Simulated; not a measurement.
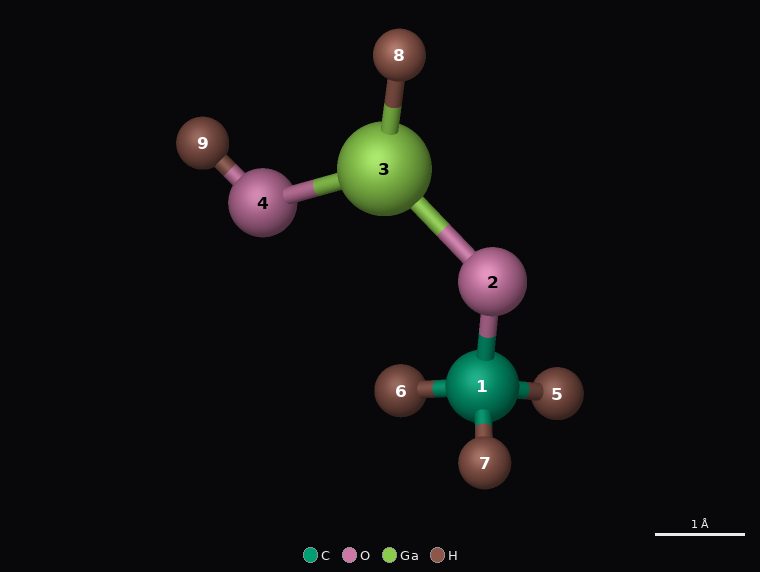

Orthographic view with a scale bar. The geometry was computed by an optimisation with PBE0-D4/def2-TZVP.

Reconstruct the coordinates (Å) as seen: x to the right, y up, z towards the viewer, origin at the mean of the atomic positions.

```xyz
9
CH5GaO2
C    0.85  -1.25  -0.19
O    0.96  -0.06   0.56
Ga  -0.26   1.22   0.54
O   -1.64   0.83  -0.53
H    1.70  -1.33  -0.88
H   -0.08  -1.30  -0.78
H    0.87  -2.11   0.48
H   -0.09   2.50   1.38
H   -2.32   1.51  -0.57
```

Run time: the PBE0-D4/def2-TZVP relaxation behind this took 39 s of wall time on one NVIDIA H100 GPU, with 2 threads of AMD EPYC 7R13. Shared host and GPU; development build.
